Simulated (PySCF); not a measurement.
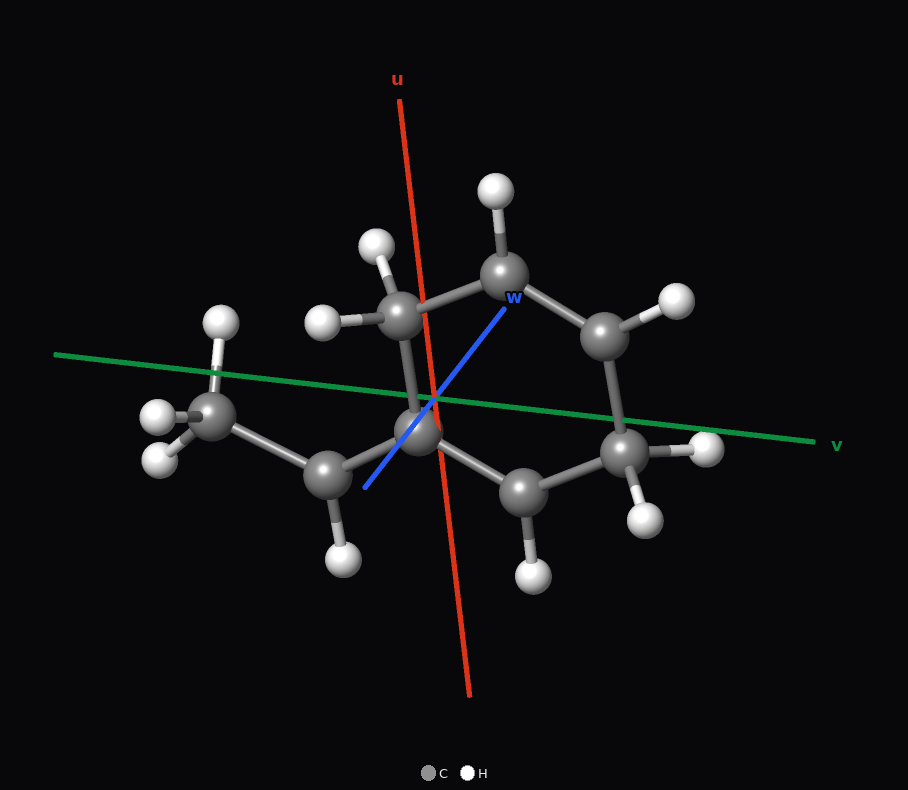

The lines u, v and w are the principal axes of the g tensor. The species is neutral and a spin doublet. The geometry was computed by an optimisation with PBE0-D3(BJ)/def2-SVP. No frequency run is at hand to confirm it as a minimum. Method: UKS B3LYP, IGLO-III on C, pcH-1 on H, non-relativistic, mean-field spin-orbit, GIAO (PySCF 2.14.0).

**Along which axis does g lie farthest from the free-electron value?**

Along u: the shift is 653 ppm.

Give the principal values and shifts.

```csv
axis,g,shift (ppm)
u,2.00297,653
v,2.00275,434
w,2.00217,−145
```

Timing: the PySCF run behind this (19 atoms in its input) took 3 min on one thread (processor not recorded).
